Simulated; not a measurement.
## Random alloy of the diamond Si-Ge line, x = 0.25 (64 atoms): a reference run and its variants

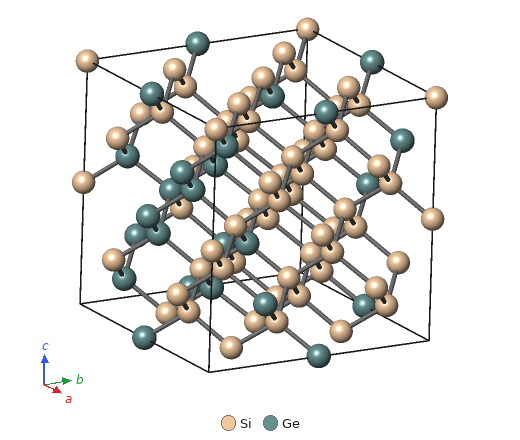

The cell (silicon light orange, germanium teal). Bonds to atoms that aren't drawn are left out. Some periodic images of atoms are drawn too.

The cell holds 64 atoms: 48 Si and 16 Ge. Cell: a = 11.084 Å, b = 11.084 Å, c = 11.084 Å, α = 90.0°, β = 90.0°, γ = 90.0°. It derives from Si (diamond Si-Ge) and Ge, repeated 2×2×2. Diamond Si-Ge: 64 atoms, 16 of 64 Si sites given to Ge at random, cell and internal coordinates interpolated linearly between the end members (Vegard's rule); not relaxed, displaced by a Gaussian of 0.02 Å. Lattice constants are starting values near those of PBE.

Geometry: as built.

Reference run: Kohn-Sham DFT, PBE, PAW (set soft_2), plane waves, cutoff 420 eV, Γ point, fixed occupations.

- r.m.s. force component: 0.3637 eV/Å
- pressure: 0.3152 GPa
- gap (highest filled to lowest empty level): 0.6161 eV
- SCF cycles: 8
- time: 7.1 s on 8 threads of AMD EPYC 7B13 (Zen 3), shared host

Q: Estimate how much each variant changes the results, and its time and memory.
- functional HSE06
- functional r2SCAN (500 eV)
- functional LDA
- functional HSE06, support functions
- functional PBE0
- functional PBEsol
- functional B3LYP

Differences are against the plane-wave reference (Kohn-Sham DFT, PBE, PAW (set soft_2), plane waves), whose r.m.s. force component is 0.364 eV/Å. Times are for 8 threads of AMD EPYC 7B13 (Zen 3), shared host. The reference's time includes grids, which some other runs skip.

```csv
run,"Δ force, r.m.s. (meV/Å)",share of r.m.s. force (%),Δ pressure (GPa),Δ gap (eV),cycles,time,host memory (GiB)
reference,-,-,-,-,8,7.1 s,1.5
functional HSE06,24.6,6.77,-1.84,0.619,24,94 s,3.4
functional r2SCAN (500 eV),30.7,8.44,-1.83,0.200,8,16 s,3.2
functional LDA,47.7,13.1,-3.80,-0.122,8,6.5 s,1.4
"functional HSE06, support functions",24.5,6.73,-1.84,0.619,11,6.3 min,9.9
functional PBE0,26.5,7.30,-2.04,1.30,26,1.7 min,3.4
functional PBEsol,30.3,8.33,-2.11,-0.113,7,6.4 s,1.5
functional B3LYP,22.7,6.25,0.591,1.23,23,90 s,3.4
```

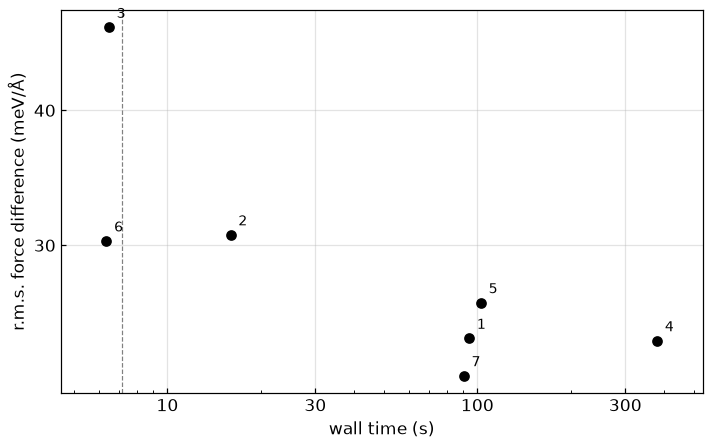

Force difference from the reference against wall time; the dashed line marks the reference's time. Points: 1 functional HSE06; 2 functional r2SCAN (500 eV); 3 functional LDA; 4 functional HSE06, support functions; 5 functional PBE0; 6 functional PBEsol; 7 functional B3LYP.

Among the changes of functional, dispersion, potentials or spin set against this reference that can be judged, functional LDA moves the forces most, by 48 meV/Å r.m.s. (13 %). Left aside, for changing more than the model or being in doubt: functional HSE06, support functions (24 meV/Å). The gap changes by +0.62 eV with HSE06. 

[Logs are printed without paths, hosts, clocks, repeated set-up lines and the standing remarks that a program may print on its own settings, such as how far it seeks lower states.]

[Hosts, paths, dates, database ids (printed as entryN), source tags and the programs' standing remarks are cut or masked in the printed files.]
